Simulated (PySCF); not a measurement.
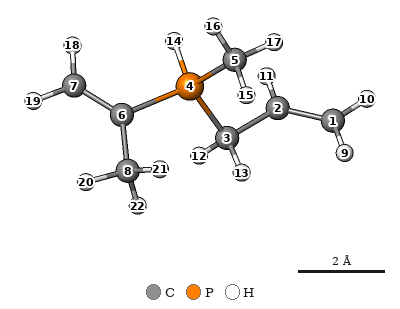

Starting structure of C$_{7}$H$_{14}$P (charge +1). A ball-and-stick model, seen at a tilt.

The start comes from GFN2-xTB. Its atoms were then displaced at random by about 0.01 Å.

All numbers below come from PySCF 2.14.0, density-fitted response routines, PBE0-D3(BJ)/def2-SVP geometry optimisation, gas phase.

```xyz
22

C     3.3965   -0.4842    0.3535
C     2.3500   -0.8456   -0.3975
C     0.9476   -1.0642    0.1331
P    -0.1227    0.1736   -0.5923
C     0.3788    1.8193   -0.1147
C    -1.9019   -0.1131   -0.1977
C    -2.7746   -0.1576   -1.1830
C    -2.1853   -0.2881    1.2524
H     3.2763   -0.2681    1.4259
H     4.3587   -0.3417   -0.0552
H     2.4737   -1.0433   -1.4425
H     0.6083   -2.0596   -0.1136
H     0.9161   -0.9378    1.2207
H    -0.0454    0.0911   -1.9537
H     0.2784    1.9340    0.9760
H    -0.2312    2.5904   -0.5964
H     1.4299    1.9707   -0.3835
H    -2.5145   -0.0264   -2.2115
H    -3.8343   -0.3205   -0.9858
H    -3.2998   -0.3136    1.4243
H    -1.7986    0.5219    1.8388
H    -1.7710   -1.2494    1.6164
```

Question: What does the optimiser find from here?

Answer: After 8 geometry steps the energy has fallen by 21.4 kJ/mol. The atom that moves furthest after the best rigid fit is H22 (0.34 Å). By element the largest moves are H 0.34 Å, C 0.14 Å, P 0.05 Å. Near-neighbour distances that change, for instance: P4–C6 1.845 → 1.797 Å, P4–H14 1.366 → 1.410 Å, C1–H10 1.055 → 1.093 Å, C3–P4 1.790 → 1.821 Å. Bond angles that change, for instance: P4–C3–H12 110.9° → 106.3°, C2–C3–P4 108.2° → 111.3°, P4–C6–C8 114.2° → 116.8°. The run took 76 s on 1 thread of AMD EPYC 9R45, on a shared host.

Final geometry:

```xyz
22

C     3.3598   -0.4578    0.3205
C     2.3600   -0.8911   -0.4492
C     0.9554   -1.0912    0.0368
P    -0.1532    0.2114   -0.5876
C     0.3987    1.8155    0.0077
C    -1.8742   -0.1075   -0.1802
C    -2.7313   -0.2860   -1.1947
C    -2.2261   -0.1608    1.2769
H     3.2175   -0.2275    1.3815
H     4.3695   -0.3423   -0.0811
H     2.5485   -1.1321   -1.5018
H     0.5262   -2.0500   -0.3003
H     0.8915   -1.0625    1.1373
H    -0.0524    0.2115   -1.9944
H     0.2921    1.8565    1.1017
H    -0.2115    2.6072   -0.4498
H     1.4570    1.9543   -0.2575
H    -2.4261   -0.2405   -2.2439
H    -3.7893   -0.4874   -0.9977
H    -3.3026   -0.3412    1.3985
H    -1.9840    0.7816    1.7938
H    -1.6908   -0.9720    1.7967
```

The end point in the same view:

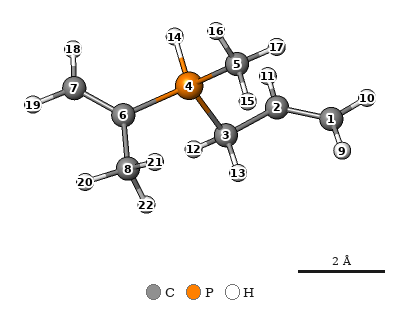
